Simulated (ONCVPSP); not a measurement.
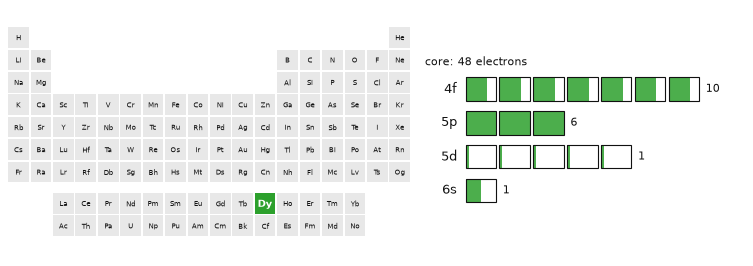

Figure 1. Left, the place of dysprosium in the periodic table; right, the valence shells of the reference configuration: a box for each of the 2l + 1 orbitals, shaded by the share of the shell that is filled, with the electron count at the right.

Run report: Dy, pseudopotential generation

System: dysprosium (Dy, Z = 66), core [Kr] 4d10 5s2, reference valence 4f10 5p6 5d1 6s1, valence charge 18.
Method: ONCV potential, PBE, fully relativistic, made with ONCVPSP 4.0.1.

Input:
```
# ATOM AND REFERENCE CONFIGURATION
# atsym  z   nc   nv     iexc    psfile
  Dy 66.00   10    4        4      upf
#
#   n    l    f
    1    0    2.00
    2    0    2.00
    2    1    6.00
    3    0    2.00
    3    1    6.00
    3    2   10.00
    4    0    2.00
    4    1    6.00
    4    2   10.00
    5    0    2.00
    4    3   10.00
    5    1    6.00
    5    2    1.00
    6    0    1.00
#
# PSEUDOPOTENTIAL AND OPTIMIZATION
# lmax
    3
#
#   l,   rc,      ep,       ncon, nbas, qcut
    0    2.80    0.00    5    9    1.80
    1    2.10    0.00    4    8    6.20
    2    2.50    0.00    4    9    3.80
    3    0.70    0.00    4    7   14.10
#
# LOCAL POTENTIAL
# lloc, lpopt,  rc(5),   dvloc0
    4    5    0.60    2.00
#
# VANDERBILT-KLEINMAN-BYLANDER PROJECTORs
# l, nproj, debl
    0    2    1.30
    1    2    0.60
    2    2    3.90
    3    2    1.30
#
# MODEL CORE CHARGE
# icmod, fcfact, rcfact
    2    0.65    0.60
#
# LOG DERIVATIVE ANALYSIS
# epsh1, epsh2, depsh
   -2.00    5.00    0.02
#
# OUTPUT GRID
# rlmax, drl
    6.00    0.01
#
# TEST CONFIGURATIONS
# ncnf
    4
# nvcnf
#   n    l    f
    4
    4    3   10.00
    5    1    6.00
    5    2    0.00
    6    0    2.00
#
    4
    4    3   10.00
    5    1    6.00
    5    2    0.00
    6    0    1.00
#
    4
    4    3   10.00
    5    1    6.00
    5    2    0.00
    6    0    0.00
#
    4
    4    3    9.00
    5    1    6.00
    5    2    1.00
    6    0    2.00
#
```

Hardware: 1 CPU thread, shared host.

Launched with:
```bash
oncvpspr.x < Dy.dat > Dy.out
```

Log (extracts):
```
ONCVPSP  (Optimized Norm-Conservinng Vanderbilt PSeudopotential)
relativistic version 4.0.1

ONCVPSP  (Optimized Norm-Conservinng Vanderbilt PSeudopotential)
relativistic version 4.0.1 03/01/2019

While it is not required under the terms of the GNU GPL, it is
suggested that you cite D. R. Hamann, Phys. Rev. B 88, 085117 (2013)
in any publication utilizing these pseudopotentials.

relatom: ldiracfb convergence ERROR n,l,kap,iter,ierr=   4   3  -4   4  -1
```

Outcome:

| quantity | value |
| --- | --- |
| outcome | refused by the program |

What went wrong:

The generator stopped with the message “relatom: ldiracfb convergence ERROR n,l,kap,iter,ierr= 4 3 -4 4 -1”.

Run time: the ONCVPSP run behind this lasted 0.08 s of wall time on one thread (processor not recorded).
